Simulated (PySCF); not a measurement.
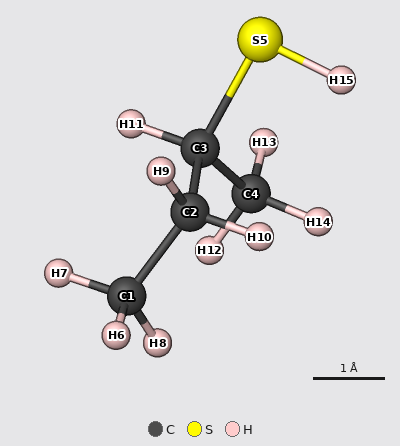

**Figure 1.** The structure as given in the input (ball-and-stick view, seen at a tilt; atoms are numbered from 1 in the order of the input). Bond lengths as drawn: C–C 1.52 to 1.53 Å, C–H 1.09 Å, C–S 1.84 Å and H–S 1.33 Å.

**NMR shielding calculation of C4H10S**

C4H10S (2-butanethiol), computed with GIAO PBE0/def2-TZVP NMR shielding, non-relativistic, gas phase (PySCF 2.14.0).

The run did not end well. The geometry comes from this level: GFN2-xTB.

Input file
```
{"job": {"kind": "nmr", "xc": "PBE0", "basis": "def2-TZVP", "pop": true, "scf": {"max_cycle": 2}}, "charge": 0, "multiplicity": 1}
C     -1.693348    -0.632298     0.333172
C     -0.813225     0.554177    -0.044919
C      0.520677     0.128293    -0.650236
C      1.432505    -0.596167     0.325371
S      1.384120     1.600227    -1.337579
H     -2.666809    -0.279497     0.664809
H     -1.839185    -1.288130    -0.522359
H     -1.249263    -1.209096     1.140269
H     -1.341876     1.174919    -0.772138
H     -0.625566     1.167196     0.840942
H      0.346685    -0.492705    -1.533001
H      1.008590    -1.560704     0.594706
H      2.408751    -0.764756    -0.123677
H      1.565037    -0.007155     1.231658
H      1.558494     2.213685    -0.168930
```

The first line tells a small driver script what to run in PySCF; the rest is the geometry in Å.

Launch command:
```bash
OMP_NUM_THREADS=1 python <driver script> task.json out
```

What the program printed
```
final grid: 110304 points
cycle   1  E = -556.3320683811  dE =  2.703e-01  |g| = 3.784e-01  |ddm| = 2.611e+00
cycle   2  E = -556.3315549966  dE =  5.134e-04  |g| = 3.958e-01  |ddm| = 7.078e-01
SCF not converged, last energy = -556.3315549966
```

Outcome

```json
{"quantity": "outcome", "value": "not converged"}
{"quantity": "total energy", "value": "−556.331555 hartree"}
{"quantity": "HOMO", "value": "−5.58 eV"}
{"quantity": "LUMO", "value": "1.07 eV"}
{"quantity": "dipole moment", "value": "1.69 D"}
{"quantity": "hardware", "value": "1 CPU thread, shared host"}
{"quantity": "wall time", "value": "4.7 s"}
{"quantity": "peak memory", "value": "0.84 GiB"}
```

Diagnosis

Some settings of this run were drawn to be unusual or wrong. The run did not converge. At least one of its steps failed, so the values that rest on that step are not results.

Hardware used: one thread of Arm Neoverse V1. The machine was shared with other jobs.
